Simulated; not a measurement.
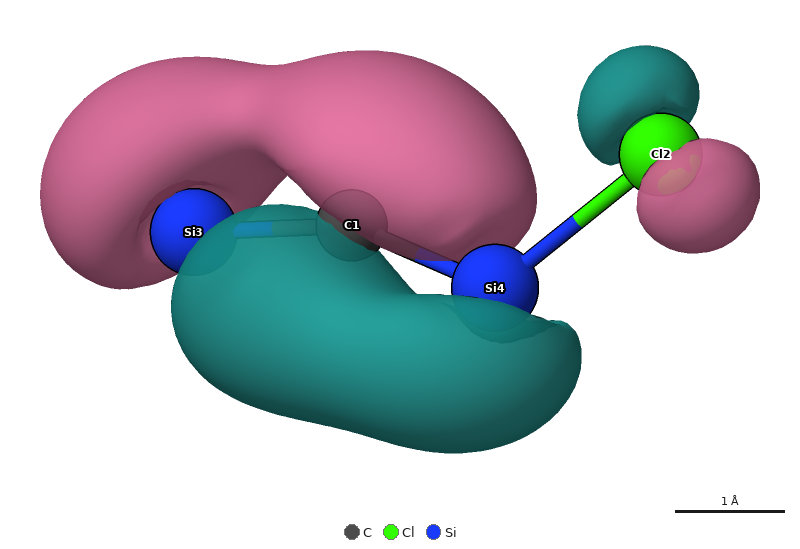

The picture shows: CClSi$_{2}$ (SMILES [Si]=C=[Si]Cl) (doublet). One frontier orbital at ±0.1 Å⁻³ᐟ² (teal and pink are the two phases), seen at a tilt.

Geometry: PBE0-D3(BJ)/def2-SVP.

The calculation used isolated molecule in a Gaussian basis; Kohn-Sham density functional theory, functional PBE0.

```csv
atom,x (Å),y (Å),z (Å)
C,0.2425,0.2158,-0.2879
Cl,-0.5350,1.0863,2.8261
Si,0.7960,-0.4229,-1.7551
Si,-0.6210,1.2463,0.7623
```

Which orbital is it: HOMO (β) or LUMO (β)?

Answer. The HOMO (β), at −7.16 eV. It lies mainly on C1 (about 45 %), Si3 (about 30 %) and Si4 (about 20 %); it is symmetric in the molecular plane (an in-plane orbital: σ, lone-pair or in-plane π type).

Time and hardware: the run behind this (4 atoms in its input) took 17 s of wall time on one thread of Arm Neoverse V1. The host was shared, and the program was a development build.
